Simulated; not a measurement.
**8 HCOOH in a periodic box: molecular dynamics**

Purpose: to see how the packed molecules move, order and perhaps react. The start is relaxed first. Runs: 280 steps of 0.5 fs under a Langevin thermostat at 350 K; 400 steps of 0.5 fs under a Nosé-Hoover thermostat at 350 K. The molecules were packed at random to 1.516 g/cm³.

Method: DFT PBE+D3(BJ), plane waves, PAW, scalar-relativistic, no spin polarisation.

### 1 Starting point

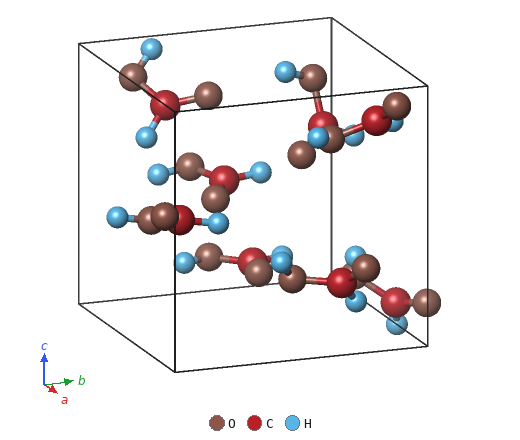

Start, viewed slightly off an axis; oxygen brown, carbon red, hydrogen blue. Each atom of the cell is drawn once.

The coordinates stand in the first input below.

### 2 Preparing the start

input.yaml

```yaml
accuracy: low
crystal:
  lattice:
    - [7.387659, 0.0, 0.0]
    - [0.0, 7.387659, 0.0]
    - [0.0, 0.0, 7.387659]
  atoms:
    - { symbol: O, position: [-0.0469743, 0.6065515, 0.8064771] }
    - { symbol: C, position: [0.0023305, 0.7693606, 0.8734049] }
    - { symbol: O, position: [0.1373542, 0.797953, 0.9622002] }
    - { symbol: H, position: [0.0472042, 0.521202, 0.8445679] }
    - { symbol: H, position: [-0.0985804, 0.8711124, 0.8349237] }
    - { symbol: O, position: [-0.0513925, 0.4571282, 0.2825904] }
    - { symbol: C, position: [0.0292543, 0.6208557, 0.2722705] }
    - { symbol: O, position: [0.161203, 0.666683, 0.3584268] }
    - { symbol: H, position: [0.0182069, 0.3875143, 0.3715561] }
    - { symbol: H, position: [-0.0431256, 0.7053836, 0.1741204] }
    - { symbol: O, position: [0.6704892, 0.0040411, 0.4799607] }
    - { symbol: C, position: [0.842058, 0.0512947, 0.5217737] }
    - { symbol: O, position: [0.9578001, -0.0516893, 0.5759179] }
    - { symbol: H, position: [0.661864, -0.1264308, 0.5024942] }
    - { symbol: H, position: [0.8600414, 0.1968304, 0.4991196] }
    - { symbol: O, position: [0.0965117, 0.1504641, 0.8639557] }
    - { symbol: C, position: [0.2482907, 0.2203284, 0.789799] }
    - { symbol: O, position: [0.3140942, 0.3655715, 0.8286303] }
    - { symbol: H, position: [0.0541288, 0.2401418, 0.9520842] }
    - { symbol: H, position: [0.3023401, 0.1253776, 0.6893986] }
    - { symbol: O, position: [0.3086684, 0.3700652, 0.2077166] }
    - { symbol: C, position: [0.4451112, 0.4916958, 0.210252] }
    - { symbol: O, position: [0.6047649, 0.4543223, 0.2171405] }
    - { symbol: H, position: [0.3660254, 0.2505149, 0.2125074] }
    - { symbol: H, position: [0.388937, 0.6289378, 0.20512] }
    - { symbol: O, position: [0.5091368, 0.7049171, 0.9138375] }
    - { symbol: C, position: [0.5809336, 0.7180705, 0.7462389] }
    - { symbol: O, position: [0.6674375, 0.6005655, 0.6711179] }
    - { symbol: H, position: [0.5416866, 0.5842173, 0.9583023] }
    - { symbol: H, position: [0.5487753, 0.8511886, 0.6891193] }
    - { symbol: O, position: [0.4343346, 0.898743, 0.1181636] }
    - { symbol: C, position: [0.5114689, 1.0323734, 0.0201314] }
    - { symbol: O, position: [0.6583205, 1.0990365, 0.0505317] }
    - { symbol: H, position: [0.5205163, 0.8697179, 0.2147829] }
    - { symbol: H, position: [0.4207159, 1.0708619, -0.0907729] }
    - { symbol: O, position: [0.1909286, 0.340138, 0.5269397] }
    - { symbol: C, position: [0.358561, 0.4111808, 0.5105269] }
    - { symbol: O, position: [0.4955252, 0.3247536, 0.483981] }
    - { symbol: H, position: [0.205181, 0.2089531, 0.5130674] }
    - { symbol: H, position: [0.3512414, 0.55868, 0.5249366] }
basis:
  ecutwfc: 420.0
kpoints:
  mp_grid: { grid: [1, 1, 1] }
hamiltonian:
  xc: pbe
  dispersion: d3bj
scf:
  occupations: { method: fermi_dirac, width: 0.05 }
  lower_state_search: "off"
relax:
  f_tol: 0.3
  max_steps: 15
  adjacent_minimum: "off"
```

Run with:

```console
$ dft run input.yaml --threads 1 --pin off --max-ram 3072MiB --backend cpu --events-out ev --progress --plain --runs-dir out
```

What it wrote, shortened:

```text
Warning: RAYON_NUM_THREADS=1 ignored (pool sized by the plan → 1); use --threads N
[...]
Pseudopotentials: kind: paw
Pseudopotential: O, paw, valence charge 6, recommended cutoff 420 eV (normal), O.paw
Pseudopotential: C, paw, valence charge 4, recommended cutoff 420 eV (normal), C.paw
Pseudopotential: H, paw, valence charge 1, recommended cutoff 420 eV (normal), H.paw
Functional definition: PBE
[...]
Crystal: 40 atoms, lattice volume = 403.200 Å³
Basis set: ecut = 420 eV, 7881 PW (Γ), exchange–correlation on 100×100×100 points (8 copies of the dense FFT grid, shifted against one another)
Bands: 112, of which v1, the nominal top of the filled ones, is band 72 counted from 1 (71 counted from 0)
Symmetry: 1 space group operations
Space group: P1 (ITA 1), of the structure as read, at distance tolerance 7.4e-5 Å
k-points: 1
[...]
SCF iter   1: F=—  HF=-11330.023765 eV  |F-HF|=—  |Δ(HF+E_count)|=         —  Δρ=6.38e-3  dr2=1.61e-1  ethr=1.77e-3  ⟨swp⟩=6.0  Hψ=495  notcnv=0  defer=5
[...]
relax step   1: F+E_penalty+E_count = -11329.98566893 eV  Δ(F+E_penalty+E_count) = +0.000e0 eV  max|allowed force component| = 2.423e0 eV/Å  Δτ_max = 0.0000 Å  (6 SCF iters, dr2 threshold 1.00e-4 eV, accepted)
[...]
relax step   5: F+E_penalty+E_count = -11334.56669357 eV  Δ(F+E_penalty+E_count) = -6.963e-1 eV  max|allowed force component| = 1.340e0 eV/Å  Δτ_max = 0.1950 Å  (7 SCF iters, dr2 threshold 1.00e-4 eV, accepted)
[...]
relax step   6: F+E_penalty+E_count = -11335.11561638 eV  Δ(F+E_penalty+E_count) = -5.489e-1 eV  max|allowed force component| = 1.192e0 eV/Å  Δτ_max = 0.1986 Å  (7 SCF iters, dr2 threshold 1.00e-4 eV, accepted)
[...]
```

### 3 The output, continued: start relaxed

Output, continued:

```text
relax step   7: F+E_penalty+E_count = -11335.49969293 eV  Δ(F+E_penalty+E_count) = -3.841e-1 eV  max|allowed force component| = 1.047e0 eV/Å  Δτ_max = 0.2000 Å  (7 SCF iters, dr2 threshold 1.00e-4 eV, accepted)
preconditioner: auto → Resta (q_TF=auto, 2.298 Å⁻¹)  ε∞=2.6  [insulator: Δε(μ)=4.025 eV  Ē_g=17.493 eV  σ=0.050 eV  W_gap=1.00  n_scr=80 (ndim 8)  ℏωp=22.2 eV  f_vac=0.195  D(μ)=0.00/eV (n_scr^D=0)  ε∞_Penn≈2.6]
relax step   8: F+E_penalty+E_count = -11335.89896231 eV  Δ(F+E_penalty+E_count) = -3.993e-1 eV  max|allowed force component| = 6.098e-1 eV/Å  Δτ_max = 0.1981 Å  (7 SCF iters, dr2 threshold 1.00e-4 eV, accepted)
preconditioner: auto → Resta (q_TF=auto, 2.298 Å⁻¹)  ε∞=2.6  [insulator: Δε(μ)=4.073 eV  Ē_g=17.515 eV  σ=0.050 eV  W_gap=1.00  n_scr=80 (ndim 8)  ℏωp=22.2 eV  f_vac=0.196  D(μ)=0.00/eV (n_scr^D=0)  ε∞_Penn≈2.6]
relax step   9: F+E_penalty+E_count = -11336.18109442 eV  Δ(F+E_penalty+E_count) = -2.821e-1 eV  max|allowed force component| = 8.230e-1 eV/Å  Δτ_max = 0.1930 Å  (7 SCF iters, dr2 threshold 1.00e-4 eV, accepted)
preconditioner: auto → Resta (q_TF=auto, 2.298 Å⁻¹)  ε∞=2.6  [insulator: Δε(μ)=4.072 eV  Ē_g=17.507 eV  σ=0.050 eV  W_gap=1.00  n_scr=80 (ndim 8)  ℏωp=22.2 eV  f_vac=0.196  D(μ)=0.00/eV (n_scr^D=0)  ε∞_Penn≈2.6]
relax step  10: F+E_penalty+E_count = -11336.41368260 eV  Δ(F+E_penalty+E_count) = -2.326e-1 eV  max|allowed force component| = 1.033e0 eV/Å  Δτ_max = 0.1935 Å  (7 SCF iters, dr2 threshold 1.00e-4 eV, accepted)
preconditioner: auto → Resta (q_TF=auto, 2.298 Å⁻¹)  ε∞=2.6  [insulator: Δε(μ)=4.104 eV  Ē_g=17.520 eV  σ=0.050 eV  W_gap=1.00  n_scr=80 (ndim 8)  ℏωp=22.2 eV  f_vac=0.189  D(μ)=0.00/eV (n_scr^D=0)  ε∞_Penn≈2.6]
relax step  11: F+E_penalty+E_count = -11336.63711846 eV  Δ(F+E_penalty+E_count) = -2.234e-1 eV  max|allowed force component| = 6.498e-1 eV/Å  Δτ_max = 0.2000 Å  (7 SCF iters, dr2 threshold 1.00e-4 eV, accepted)
preconditioner: auto → Resta (q_TF=auto, 2.298 Å⁻¹)  ε∞=2.6  [insulator: Δε(μ)=4.215 eV  Ē_g=17.508 eV  σ=0.050 eV  W_gap=1.00  n_scr=80 (ndim 8)  ℏωp=22.2 eV  f_vac=0.186  D(μ)=0.00/eV (n_scr^D=0)  ε∞_Penn≈2.6]
relax step  12: F+E_penalty+E_count = -11336.82753587 eV  Δ(F+E_penalty+E_count) = -1.904e-1 eV  max|allowed force component| = 7.417e-1 eV/Å  Δτ_max = 0.1996 Å  (7 SCF iters, dr2 threshold 1.00e-4 eV, accepted)
preconditioner: auto → Resta (q_TF=auto, 2.298 Å⁻¹)  ε∞=2.6  [insulator: Δε(μ)=4.289 eV  Ē_g=17.516 eV  σ=0.050 eV  W_gap=1.00  n_scr=80 (ndim 8)  ℏωp=22.2 eV  f_vac=0.182  D(μ)=0.00/eV (n_scr^D=0)  ε∞_Penn≈2.6]
relax step  13: F+E_penalty+E_count = -11336.93124174 eV  Δ(F+E_penalty+E_count) = -1.037e-1 eV  max|allowed force component| = 6.256e-1 eV/Å  Δτ_max = 0.1986 Å  (6 SCF iters, dr2 threshold 1.00e-4 eV, accepted)
preconditioner: auto → Resta (q_TF=auto, 2.298 Å⁻¹)  ε∞=2.6  [insulator: Δε(μ)=4.316 eV  Ē_g=17.499 eV  σ=0.050 eV  W_gap=1.00  n_scr=80 (ndim 8)  ℏωp=22.2 eV  f_vac=0.180  D(μ)=0.00/eV (n_scr^D=0)  ε∞_Penn≈2.6]
relax step  14: F+E_penalty+E_count = -11337.02333572 eV  Δ(F+E_penalty+E_count) = -9.209e-2 eV  max|allowed force component| = 6.284e-1 eV/Å  Δτ_max = 0.1970 Å  (6 SCF iters, dr2 threshold 1.00e-4 eV, accepted)
preconditioner: auto → Resta (q_TF=auto, 2.298 Å⁻¹)  ε∞=2.6  [insulator: Δε(μ)=4.359 eV  Ē_g=17.517 eV  σ=0.050 eV  W_gap=1.00  n_scr=80 (ndim 8)  ℏωp=22.2 eV  f_vac=0.180  D(μ)=0.00/eV (n_scr^D=0)  ε∞_Penn≈2.6]
relax step  15: F+E_penalty+E_count = -11337.11551207 eV  Δ(F+E_penalty+E_count) = -9.218e-2 eV  max|allowed force component| = 2.557e-1 eV/Å  Δτ_max = 0.2000 Å  (9 SCF iters, accepted)
Free energy (F): -11337.115512 eV
Harris-Foulkes:  -11337.115512 eV  (|F-HF|=2.70e-8)
Internal energy: -11337.115512 eV  (E = F + TS)
E sigma→0 (E₀):  -11337.115512 eV
Fermi energy:    2.043696 eV
--- Per-component energies (eV) ---
  E_band       = -1197.094443
  E_kinetic    = 3734.039292
  E_local      = -10637.412621  (includes V_loc(G=0)·N_el)
  E_nonlocal   = 1018.534188
  E_hartree    = 3735.284728
  E_xc         = -1688.839879
  E_vxc        = -2140.534100  (∫ρ·V_xc dr)
  E_paw        = -3337.258740  (= ΣΔE_a)
  E_vpaw       = -642.306938  (= ΣTr[D̂ρ^β])
  E_aug_tail   = 0.019867  (compensation charges beyond the density's cutoff)
  E_ewald      = -4159.154623
  E_disp       = -2.327725  (pairwise vdW)
  E_smearing   = -0.000000  (= −TS)
  E_closure    = -0.000000  (closes the sum)
  Σ components = -11337.115512   (vs F -11337.115512, Δ=0.00e0)
--- Forces (eV/Å), atoms counted from 1 ---
  atom   1  O      0.04979756     0.11259476    -0.04316451
  atom   2  C      0.09655308    -0.00061171     0.18387505
  atom   3  O     -0.22958547    -0.05708958    -0.09439240
  atom   4  H      0.00899849    -0.00184999    -0.03115590
  atom   5  H      0.09203108    -0.07678286    -0.08142255
  atom   6  O      0.25572141     0.07447609     0.06752848
  atom   7  C     -0.24309287    -0.04919707     0.03400660
  atom   8  O     -0.01200735    -0.04260702    -0.04198794
  atom   9  H     -0.07708065     0.11856171    -0.05874647
  atom  10  H      0.15266482    -0.03236956     0.02478708
  atom  11  O      0.04995875     0.01867305     0.00920857
  atom  12  C     -0.11599297    -0.05117279    -0.03360185
  atom  13  O      0.06320557     0.02068713     0.03873355
  atom  14  H     -0.02765412    -0.04504233     0.02532882
  atom  15  H      0.02667239     0.01518934     0.00396031
  atom  16  O      0.10592169     0.06904869     0.00203008
  atom  17  C      0.05896412     0.02395970     0.05099652
  atom  18  O     -0.10881053    -0.11170760     0.04797538
  atom  19  H     -0.04145078    -0.05504823    -0.06200696
  atom  20  H     -0.04285359     0.01707811    -0.00017014
  atom  21  O      0.03085995     0.05278563    -0.02156993
  atom  22  C     -0.00142591    -0.02330748    -0.03007100
  atom  23  O     -0.04323040     0.04698369     0.04130646
  atom  24  H      0.01258936     0.01752141    -0.02219470
  atom  25  H      0.02063488    -0.02547614     0.00384346
[...]
  atom  26  O      0.06065476    -0.03736581    -0.02725190
  atom  27  C      0.09176285     0.02146556    -0.06126991
  atom  28  O     -0.15153579     0.01474979     0.17934018
  atom  29  H     -0.03529576     0.06485195    -0.05463081
  atom  30  H      0.03277585    -0.03923667     0.00043029
  atom  31  O      0.07277142    -0.03419591    -0.08837176
  atom  32  C     -0.01713449     0.04755845     0.00444134
  atom  33  O     -0.09922927     0.03317374    -0.02647760
  atom  34  H     -0.03748220    -0.00871995     0.03711340
  atom  35  H      0.05511305    -0.04340288     0.05519771
  atom  36  O      0.01339541     0.03784885     0.01966252
  atom  37  C     -0.01525497    -0.02464254    -0.02883819
  atom  38  O     -0.03731332     0.04190375    -0.02938326
  atom  39  H     -0.02519852    -0.03365136    -0.00366577
  atom  40  H      0.01049623    -0.05561503     0.01053576
  max |Σ_I F_I| component: 8.63e-5 eV/Å
--- Relaxed structure (15 steps of the walk, 15 accepted, 0 SCFs on fresh bases) ---
  F+E_penalty+E_count = -11337.11551207 eV   max|allowed force component| = 2.557e-1 eV/Å
  atoms:
    - { symbol: O, position: [-0.039570798891182556, 0.6094739875347427, 0.8337955750647222] }
    - { symbol: C, position: [0.023331860298858052, 0.7782573556483957, 0.8324440827603197] }
    - { symbol: O, position: [0.18089745640963503, 0.8200484966272598, 0.8635327226287932] }
    - { symbol: H, position: [0.06250586197267928, 0.5250097622802073, 0.8664648168796019] }
    - { symbol: H, position: [-0.08615715916324085, 0.8760273087607438, 0.8073965460974946] }
    - { symbol: O, position: [0.009030054724136092, 0.5514569284077072, 0.3118781984838989] }
    - { symbol: C, position: [0.10608295742947962, 0.7054388904542942, 0.29931926830076894] }
    - { symbol: O, position: [0.24292905555039707, 0.738583154967224, 0.3833886812186713] }
    - { symbol: H, position: [0.06875887942492363, 0.46805428953265016, 0.4018440536622205] }
    - { symbol: H, position: [0.03970557469571848, 0.7987926988096644, 0.20276299890668056] }
    - { symbol: O, position: [0.6725404753672537, -0.05645389730599353, 0.37604416468780344] }
    - { symbol: C, position: [0.7978023637831231, 0.05989412390386297, 0.4213683940852245] }
    - { symbol: O, position: [0.9331687119494072, 0.019236474902832246, 0.5090785526455631] }
    - { symbol: H, position: [0.6864290777439305, -0.18513755029382886, 0.441252612047555] }
    - { symbol: H, position: [0.769533666866141, 0.1978749616833524, 0.3720572172495306] }
    - { symbol: O, position: [-0.0072274902413828335, 0.22589895235943028, 1.0990743025538665] }
    - { symbol: C, position: [0.12164748516411775, 0.22092865047330318, 0.9746316448098532] }
    - { symbol: O, position: [0.19616939152714272, 0.35512533380865874, 0.9102886448756975] }
    - { symbol: H, position: [-0.033973280648236445, 0.35344146698402895, 1.1325463968723812] }
    - { symbol: H, position: [0.15627710724121668, 0.08081839807884521, 0.9349816906478109] }
    - { symbol: O, position: [0.41164446355694884, 0.3976523253742804, 0.2446505506639752] }
    - { symbol: C, position: [0.5498265567600628, 0.4840200469577668, 0.1704959783070226] }
    - { symbol: O, position: [0.6699017882793682, 0.40944487073245, 0.08397824411742225] }
    - { symbol: H, position: [0.41906912871578716, 0.26713459168472176, 0.20719963774141464] }
    - { symbol: H, position: [0.5418676426216736, 0.6311315805688572, 0.1943576708486351] }
    - { symbol: O, position: [0.5349594048746765, 0.6019882145886768, 0.8147132715371133] }
    - { symbol: C, position: [0.5535087932872133, 0.6914729996483272, 0.6635447130792411] }
    - { symbol: O, position: [0.6744093251159173, 0.6605920956444395, 0.5507764669201531] }
    - { symbol: H, position: [0.6415653666476431, 0.5252185485708335, 0.843139533836674] }
    - { symbol: H, position: [0.4486972872736768, 0.7958229884862101, 0.6454172563005854] }
    - { symbol: O, position: [0.4387383186144407, 1.0520569668330289, 0.13618706896787142] }
    - { symbol: C, position: [0.5340320542088274, 1.0330106529792826, -0.020155980394593133] }
    - { symbol: O, position: [0.6715371947416243, 0.9448086259640197, -0.03276262869199183] }
    - { symbol: H, position: [0.5102548263586288, 0.992749828015812, 0.23550068839600438] }
    - { symbol: H, position: [0.469114916377068, 1.1060407481469305, -0.13306165699683623] }
    - { symbol: O, position: [0.14151967491223014, 0.2925872676852786, 0.5245438754299735] }
    - { symbol: C, position: [0.3147800335897633, 0.2839524997283853, 0.5756529411199817] }
    - { symbol: O, position: [0.4008572631620868, 0.14515830279288644, 0.5964430699059239] }
    - { symbol: H, position: [0.07627692012146386, 0.16997510777970892, 0.5194270610463794] }
    - { symbol: H, position: [0.3689263895767789, 0.4210189502007197, 0.5931142733865906] }
```

It took 51 s on 1 thread of Arm Neoverse V2, shared host; peak memory 0.43 GiB.

Step by step:

```csv
step,energy from step 1 (eV/cell),largest force component (eV/Å)
1,0.0000,2.4229
2,-1.8044,1.0037
3,-2.9954,1.0289
4,-3.8848,1.1932
5,-4.5810,1.3395
6,-5.1299,1.1919
7,-5.5140,1.0473
8,-5.9133,0.6098
9,-6.1954,0.8230
10,-6.4280,1.0326
11,-6.6514,0.6498
12,-6.8419,0.7417
13,-6.9456,0.6256
14,-7.0377,0.6284
15,-7.1298,0.2557
```

Step 1 is the start.

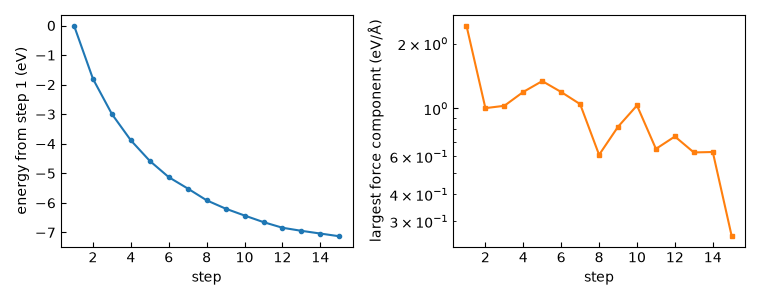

Energy and largest force along the relaxation.

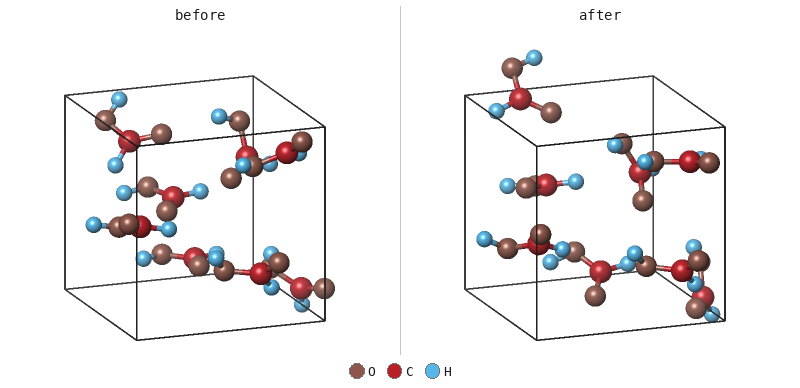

The structure before (left) and after (right), drawn at the same scale. Each atom of the cell is drawn once.

Largest move: H20, 2.14 Å.

(Continued in part 2 of 3.)
